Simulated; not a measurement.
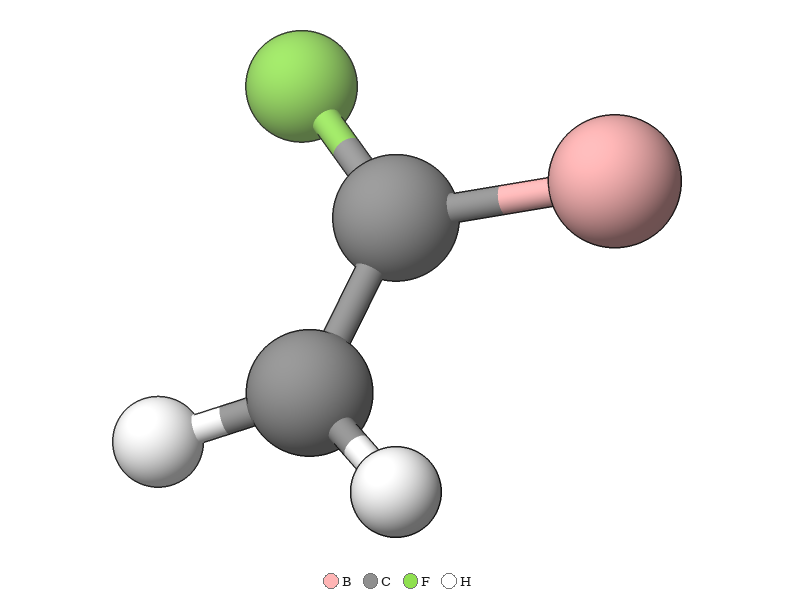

A ball-and-stick model of a molecule. Every bond is drawn as one stick, whatever its order.

Computed geometry: PBE0-D4/def2-TZVP optimisation. No frequency run is at hand to confirm it as a minimum.

Identify the structure.

It has 6 atoms: 2 carbon, 2 hydrogen, 1 boron and 1 fluorine (C₂H₂BF). The point group is Cs. All atoms lie on one plane. Coordination: 2 C trigonal planar.

More results for the same structure follow; atom numbers are the same in all pictures, views and colours differ.

### Geometry

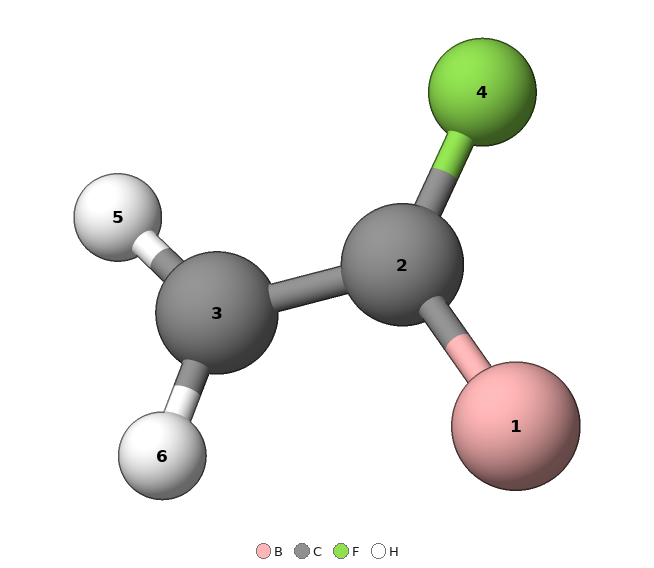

Atoms carry their numbers in the input. No frequency run is at hand to confirm it as a minimum.

List the bonds and their lengths.

```
 bond  length (Å)
B1–C2       1.560
C2–C3       1.331
C2–F4       1.336
C3–H5       1.085
C3–H6       1.086
```

### Charges

The questions are on Mulliken charges. No frequency run is at hand to confirm it as a minimum. Level of theory: RKS PBE0-D4/def2-TZVP.

Give the Mulliken charges atom by atom.

```csv
atom,value (e)
B1,−0.13
C2,0.22
C3,−0.25
F4,−0.17
H5,0.16
H6,0.17
```

### Dipole moment

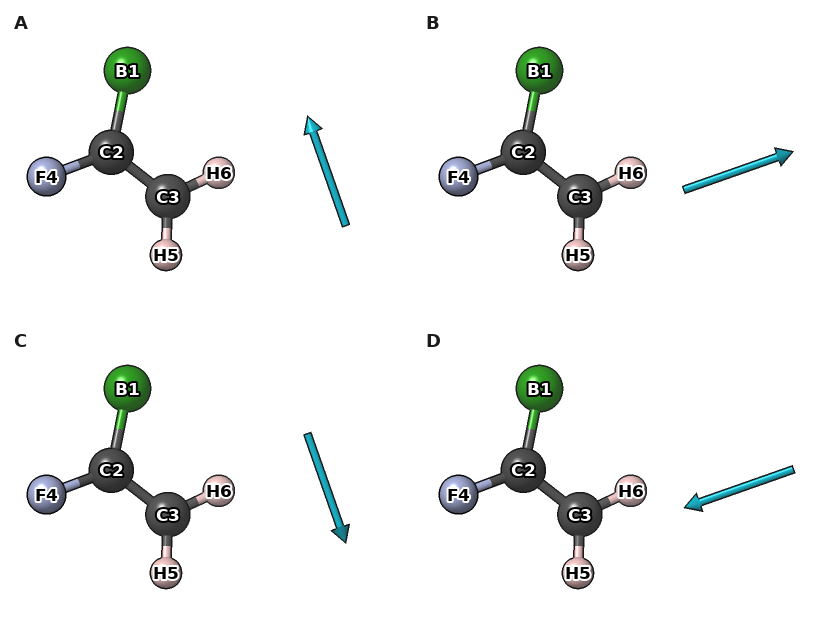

The same molecule four times, each with an arrow. No frequency run is at hand to confirm it as a minimum. Properties computed with RKS PBE0-D4/def2-TZVP.

> Which arrow points along the dipole moment, from the negative to the positive end?

C. The dipole moment is 2.82 D; it points from the side of B1 to the side of H5 (the outermost atoms at the two ends).

### Electronic properties

No frequency run is at hand to confirm it as a minimum. Level of theory: RKS PBE0-D4/def2-TZVPP.

Predict the main results.

- HOMO energy (Kohn–Sham orbital): −6.59 eV
- LUMO energy (Kohn–Sham orbital): −2.61 eV
- HOMO–LUMO gap: 3.97 eV

Mulliken values depend strongly on the basis set and can even reverse the polarity of a bond.

Wall-clock times with 6 atoms in the input: PBE0-D4/def2-TZVPP, 3 s; PBE0-D4/def2-TZVP, 34 s. They ran on 2 threads of Intel Xeon Platinum 8259CL. Launch command: `dft run in.yaml --threads 2 --pin off --events-out ev --progress --plain --max-ram 4352MiB`. This isn't a like-for-like benchmark. The hosts were shared with other jobs. The program was a development build.
